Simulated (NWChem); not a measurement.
# C2H2ClSi (charge −1): excited-state calculation (part 3 of 3)

C2H2ClSi, charge −1, SMILES C#C[SiH-]Cl; TDDFT (HSE03 (NWChem form))/MINI, RKS (NWChem 7.3.0). The geometry comes from this level: GFN2-xTB.

Geometry of the input (Å):
```
C  0.7587  0.5414  -1.4565
C  0.2503  0.3457  -0.3792
Si -0.0946  0.1074  1.4371
Cl -0.5134  -2.1678  1.3992
H  1.1416  0.6921  -2.4308
H  -1.5426  0.4812  1.4301
```

### What the program printed, continued
```
 Vector   27  Occ=0.000000D+00  E= 2.670902D-01
              MO Center=  3.5D-01,  2.2D-01,  3.5D-01, r^2= 4.0D+00
   Bfn.  Coefficient  Atom+Function         Bfn.  Coefficient  Atom+Function
  ----- ------------  ---------------      ----- ------------  ---------------
     7      1.002072  2 C  s                 19      0.947317  3 Si pz
     2     -0.641607  1 C  s                 29      0.566622  5 H  s
    17     -0.503763  3 Si px                13     -0.471530  3 Si s
    10      0.440031  2 C  pz                 8      0.302615  2 C  px
     3     -0.272885  1 C  px                30     -0.183657  6 H  s

 Vector   28  Occ=0.000000D+00  E= 3.342424D-01
              MO Center= -1.5D-01,  3.2D-01,  3.9D-01, r^2= 4.9D+00
   Bfn.  Coefficient  Atom+Function         Bfn.  Coefficient  Atom+Function
  ----- ------------  ---------------      ----- ------------  ---------------
    30      1.085442  6 H  s                 17      1.055478  3 Si px
     2     -0.792856  1 C  s                 29      0.688810  5 H  s
    13     -0.639539  3 Si s                  7      0.325651  2 C  s
     5      0.285329  1 C  pz                10     -0.283178  2 C  pz
     8     -0.270879  2 C  px                18     -0.182020  3 Si py

 Vector   29  Occ=0.000000D+00  E= 3.905058D-01
              MO Center=  3.8D-01,  4.5D-01, -7.8D-01, r^2= 4.6D+00
   Bfn.  Coefficient  Atom+Function         Bfn.  Coefficient  Atom+Function
  ----- ------------  ---------------      ----- ------------  ---------------
    29     -1.132984  5 H  s                  2      1.072558  1 C  s
    13     -0.825125  3 Si s                 19      0.646037  3 Si pz
    30      0.629564  6 H  s                 10      0.613506  2 C  pz
     5     -0.608379  1 C  pz                 7      0.458896  2 C  s
    17      0.431003  3 Si px                 8     -0.235887  2 C  px

 Vector   30  Occ=0.000000D+00  E= 1.078181D+00
              MO Center=  5.3D-01,  4.5D-01, -9.8D-01, r^2= 9.5D-01
   Bfn.  Coefficient  Atom+Function         Bfn.  Coefficient  Atom+Function
  ----- ------------  ---------------      ----- ------------  ---------------
     7     -1.523001  2 C  s                  5      1.512494  1 C  pz
    10      1.325308  2 C  pz                 2      1.294798  1 C  s
     3     -0.688012  1 C  px                29      0.685975  5 H  s
     8     -0.610868  2 C  px                13     -0.331910  3 Si s
    19      0.272177  3 Si pz                 4     -0.265745  1 C  py

 center of mass
 --------------
 x =  -0.18898341 y =  -1.29517203 z =   1.40408269

 moments of inertia (a.u.)
 ------------------
         860.131532255670        -137.686402129481         149.037079197473
        -137.686402129481         472.392189377011         244.566892098327
         149.037079197473         244.566892098327         530.227692641417

     Multipole analysis of the density
     ---------------------------------

     L   x y z        total         alpha         beta         nuclear
     -   - - -        -----         -----         ----         -------
     0   0 0 0     -1.000000    -23.000000    -23.000000     45.000000

     1   1 0 0      0.277120      4.295588      4.295588     -8.314057
     1   0 1 0      1.002231     27.762869     27.762869    -54.523508
     1   0 0 1     -1.710509    -30.988731    -30.988731     60.266952

     2   2 0 0    -35.814431    -39.546972    -39.546972     43.279513
     2   1 1 0     -1.437453    -39.663397    -39.663397     77.889341
     2   1 0 1      0.149756     47.029150     47.029150    -93.908545
     2   0 2 0    -40.071269   -168.654009   -168.654009    297.236749
     2   0 1 1      3.039269    101.359848    101.359848   -199.680427
     2   0 0 2    -39.424283   -169.239341   -169.239341    299.054399

  int_init: cando_txs set to always be  F
                                NWChem TDDFT Module
                                -------------------

                           C2H2ClSi HSE03 (NWChem form)

            General Information
            -------------------
           No. of orbitals :      60
            Alpha orbitals :      30
             Beta orbitals :      30
        Alpha frozen cores :       0
         Beta frozen cores :       0
     Alpha frozen virtuals :       0
      Beta frozen virtuals :       0
         Spin multiplicity :       1
    Number of AO functions :      30
        Use of symmetry is : off
      Symmetry adaption is : off
         Schwarz screening :  0.10D-07

              XC Information
              --------------
                 HSE03 Method XC Functional
              Hartree-Fock (Exact) Exchange   0.25
   PerdewBurkeErnzerhof Exchange Functional   1.00
              CAM-PBE96 Exchange Functional  -0.25
     Perdew 1991 LDA Correlation Functional   1.00 local
    PerdewBurkeErnz. Correlation Functional   1.00 non-local
           Alpha           :  0.00
           Beta            :  1.00
           Gamma           :  0.33

             TDDFT Information
             -----------------
          Calculation type : TDDFT
         Wavefunction type : Restricted singlets
          No. of electrons :      46
           Alpha electrons :      23
            Beta electrons :      23
              No. of roots :       4
          Max subspacesize :    4800
            Max iterations :     100
               Target root :       1
           Target symmetry : none
      Symmetry restriction : off
                 Algorithm : Optimal
        Davidson threshold :  0.10D-03

            Memory Information
            ------------------
          Available GA space size is         144178300 doubles
          Available MA space size is         110623612 doubles
          Length of a trial vector is          161
          Algorithm : Incore multiple tensor contraction
          Estimated peak GA usage is           3124888 doubles
          Estimated peak MA usage is             11600 doubles

    4 smallest eigenvalue differences (eV)
--------------------------------------------------------
  No. Spin  Occ  Vir  Irrep   E(Occ)    E(Vir)   E(Diff)
--------------------------------------------------------
    1    1   23   24 a        -0.012     0.116     3.501
    2    1   23   25 a        -0.012     0.166     4.852
    3    1   22   24 a        -0.075     0.116     5.209
    4    1   21   24 a        -0.085     0.116     5.484
--------------------------------------------------------

  Entering Davidson iterations

  Iter   NTrls   NConv    DeltaV     DeltaE      Time
  ----  ------  ------  ---------  ---------  ---------
    1      4       0     0.16E+00   0.10+100        1.0
    2     12       0     0.21E-01   0.20E-01        1.6
    3     20       0     0.57E-02   0.46E-03        1.6
    4     28       0     0.25E-02   0.29E-04        1.6
    5     36       0     0.81E-03   0.36E-05        1.6
    6     43       2     0.28E-03   0.25E-06        1.5
    7     47       3     0.11E-03   0.17E-07        1.0
    8     49       4     0.66E-04   0.20E-08        0.8
  ----  ------  ------  ---------  ---------  ---------
  Convergence criterion met

  Ground state a        -822.480426525160 a.u.

  ----------------------------------------------------------------------------
  Root   1 singlet a              0.135701773 a.u.                3.6926 eV
  ----------------------------------------------------------------------------
     Transition Moments    X -0.01588   Y -0.48658   Z  0.10385
     Transition Moments   XX -0.06218  XY -0.28395  XZ  0.17896
     Transition Moments   YY  0.34599  YZ -1.71824  ZZ  0.12971
     Dipole Oscillator Strength                    0.0224178720
     Electric Quadrupole                           0.0000000413
     Magnetic Dipole                               0.0000011430
     Total Oscillator Strength                     0.0224190563

          sigma_e =   2.0493 Angstrom
          sigma_h =   1.9650 Angstrom
         |d_h->e| =   1.2256 Angstrom
            d_exc =   3.0830 Angstrom
            d_CD1 =   1.3099 Angstrom
            d_CD2 =  -0.7815 Angstrom
            d_CD3 =   4.3087 Angstrom
     Pearson C.C. =   0.0072

     Occ.   20  a   ---  Virt.   24  a    0.07285 X
     Occ.   21  a   ---  Virt.   24  a   -0.09104 X
     Occ.   23  a   ---  Virt.   24  a    0.98828 X
     Occ.   23  a   ---  Virt.   24  a   -0.05998 Y
     Occ.   23  a   ---  Virt.   25  a    0.05837 X
     Occ.   23  a   ---  Virt.   26  a    0.08246 X
  ----------------------------------------------------------------------------
  Root   2 singlet a              0.187398595 a.u.                5.0994 eV
  ----------------------------------------------------------------------------
     Transition Moments    X  0.02031   Y -0.01880   Z  0.02172
     Transition Moments   XX -0.06467  XY -0.36706  XZ  0.20856
     Transition Moments   YY  0.06210  YZ  0.41387  ZZ -0.07704
     Dipole Oscillator Strength                    0.0001546103
     Electric Quadrupole                           0.0000000125
     Magnetic Dipole                               0.0000000537
     Total Oscillator Strength                     0.0001546765

          sigma_e =   2.0891 Angstrom
          sigma_h =   1.3785 Angstrom
         |d_h->e| =   2.0865 Angstrom
            d_exc =   3.2436 Angstrom
            d_CD1 =   2.7971 Angstrom
            d_CD2 =   0.3527 Angstrom
            d_CD3 =   5.3301 Angstrom
     Pearson C.C. =   0.0168

     Occ.   21  a   ---  Virt.   24  a   -0.05248 X
     Occ.   22  a   ---  Virt.   24  a    0.97440 X
     Occ.   23  a   ---  Virt.   25  a   -0.21478 X
  ----------------------------------------------------------------------------
  Root   3 singlet a              0.194525453 a.u.                5.2933 eV
  ----------------------------------------------------------------------------
     Transition Moments    X  0.24881   Y -0.08476   Z -0.57542
     Transition Moments   XX -0.14521  XY -0.01438  XZ  0.16721
     Transition Moments   YY  0.21751  YZ -1.11915  ZZ -1.20355
     Dipole Oscillator Strength                    0.0519001374
     Electric Quadrupole                           0.0000000716
     Magnetic Dipole                               0.0000003064
     Total Oscillator Strength                     0.0519005154

          sigma_e =   1.9185 Angstrom
          sigma_h =   2.0027 Angstrom
         |d_h->e| =   1.7748 Angstrom
            d_exc =   3.1944 Angstrom
            d_CD1 =   1.8591 Angstrom
            d_CD2 =  -0.1858 Angstrom
            d_CD3 =   4.9692 Angstrom
     Pearson C.C. =   0.0829

     Occ.   18  a   ---  Virt.   24  a   -0.06975 X
     Occ.   21  a   ---  Virt.   24  a    0.58563 X
     Occ.   21  a   ---  Virt.   25  a   -0.05589 X
     Occ.   22  a   ---  Virt.   24  a    0.20324 X
     Occ.   23  a   ---  Virt.   25  a    0.75803 X
     Occ.   23  a   ---  Virt.   26  a    0.13909 X
     Occ.   23  a   ---  Virt.   27  a   -0.06684 X
  ----------------------------------------------------------------------------
  Root   4 singlet a              0.204579940 a.u.                5.5669 eV
  ----------------------------------------------------------------------------
     Transition Moments    X  0.13796   Y  0.32848   Z -0.75049
     Transition Moments   XX  0.15080  XY  0.67501  XZ -0.20604
     Transition Moments   YY -0.61080  YZ  0.81891  ZZ -1.58463
     Dipole Oscillator Strength                    0.0941291579
     Electric Quadrupole                           0.0000000878
     Magnetic Dipole                               0.0000004685
     Total Oscillator Strength                     0.0941297142

          sigma_e =   2.0311 Angstrom
          sigma_h =   1.9078 Angstrom
         |d_h->e| =   1.6890 Angstrom
            d_exc =   3.2448 Angstrom
            d_CD1 =   1.8123 Angstrom
            d_CD2 =  -0.2805 Angstrom
            d_CD3 =   4.9338 Angstrom
     Pearson C.C. =   0.0115

     Occ.   17  a   ---  Virt.   27  a    0.05220 X
     Occ.   20  a   ---  Virt.   24  a   -0.27469 X
     Occ.   21  a   ---  Virt.   24  a   -0.76935 X
     Occ.   21  a   ---  Virt.   25  a   -0.07869 X
     Occ.   22  a   ---  Virt.   24  a    0.07995 X
     Occ.   23  a   ---  Virt.   24  a   -0.08033 X
     Occ.   23  a   ---  Virt.   25  a    0.54675 X
     Occ.   23  a   ---  Virt.   27  a   -0.05913 X

              Target root =      1
          Target symmetry = none
      Ground state energy =   -822.480426525160
        Excitation energy =      0.135701773377

  stored tddft:energy   -822.34472475178302
 fn_civecs: ./c2h2clsi.civecs_singlet
  open iostat                     0

  CI vectors are stored in ./c2h2clsi.civecs_singlet

                           NWChem TDDFT Gradient Module
                           ----------------------------

  int_init: cando_txs set to always be  F
 ./c2h2clsi.civecs_singlet
                           C2H2ClSi HSE03 (NWChem form)

 Calculated gradients of:
 Number of Singlet roots   1
 Singlet roots    1

 Start at time  cpu:       13.2s  wall:       13.2s

 nroot:                     1
TDDFT Energy Check(  1) =       0.13570177357854

Iterative solution of linear equations
  No. of variables      161
  No. of equations        1
  Maximum subspace       40
        Iterations      250
       Convergence  1.0D-04
        Start time     16.5

   iter   nsub   residual    time
   ----  ------  --------  ---------
     1      1    1.68D-01      17.1
     2      2    8.54D-02      17.7
     3      3    1.71D-02      18.4
     4      4    1.94D-03      19.0
     5      5    2.67D-04      19.6
     6      6    5.02D-05      20.2
  int_init: cando_txs set to always be  F
  intd_init: cando_txs set to always be  F

     Multipole analysis of the density
     ---------------------------------

     L   x y z        total
     -   - - -        -----
     0   0 0 0     -1.000000

     1   1 0 0      0.234669
     1   0 1 0      0.811687
     1   0 0 1     -0.572361

     2   2 0 0    -34.537664
     2   1 1 0     -1.373410
     2   1 0 1      2.095927
     2   0 2 0    -41.010288
     2   0 1 1      3.761194
     2   0 0 2    -37.302073

     No. of electrons (tr(P*S)):     0.4600000E+02

                         Root   1

                         TDDFT ENERGY GRADIENTS

    atom               coordinates                        gradient
                 x          y          z           x          y          z
   1 C       1.433735   1.023192  -2.752405   -0.053283  -0.021490   0.119719
   2 C       0.472998   0.653240  -0.716603    0.067062   0.016028  -0.206865
   3 Si     -0.178711   0.202938   2.715801   -0.038438  -0.021781   0.030338
   4 Cl     -0.970280  -4.096491   2.644161    0.008086   0.052173  -0.011246
   5 H       2.157349   1.307804  -4.593489   -0.031463  -0.010213   0.080639
   6 H      -2.915091   0.909317   2.702535    0.048036  -0.014716  -0.012586

 TDDFT Gradient time  cpu:       11.2s  wall:       11.2s

 Task  times  cpu:       24.4s     wall:       24.4s
 Total times  cpu:       24.4s     wall:       24.4s
```

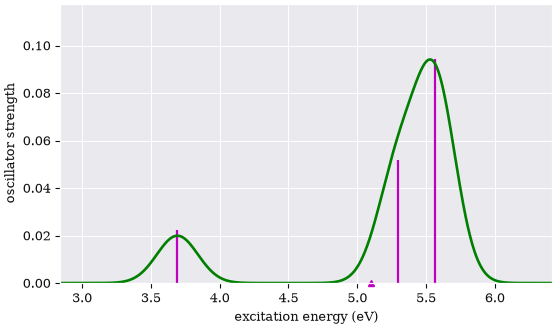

*Computed excitations as sticks (degenerate states added up, dark ones marked on the axis), with a Gaussian envelope of 0.35 eV full width at half maximum, scaled to the tallest.*

Of the 4 states the lowest lies at 3.69 eV (f = 0.022); the strongest line is at 5.57 eV, or 223 nm (f = 0.094).

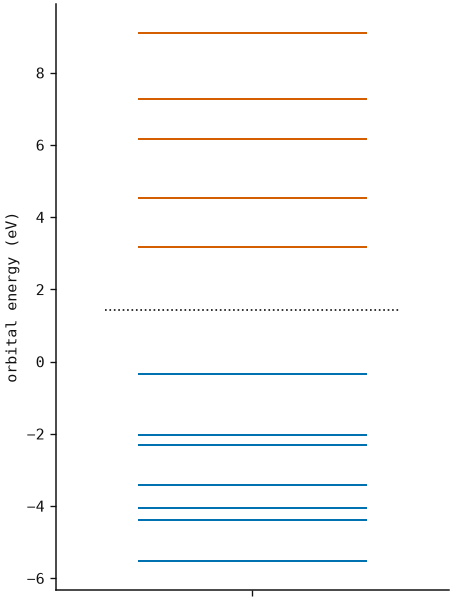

*Orbital energies near the frontier; the dotted line parts filled from empty levels, and levels within 0.02 eV of each other stand side by side.*

Highest filled −0.34 eV, lowest empty 3.16 eV, 3.50 eV apart.

### Summary

| quantity | value |
| --- | --- |
| outcome | converged |
| total energy | −822.480427 hartree |
| basis functions | 30 |
| largest force | 11.213 eV/Å |
| HOMO | −0.34 eV |
| LUMO | 3.16 eV |
| lowest excitation | 3.69 eV |
| wall time | 25 s |
| peak memory | 0.11 GiB |

### Notes

Settings noted for this run: lindep set to 1e-07; guess set to hcore.

Hardware: one thread of AMD EPYC 9R45 (Zen 5). The host was shared with other jobs.
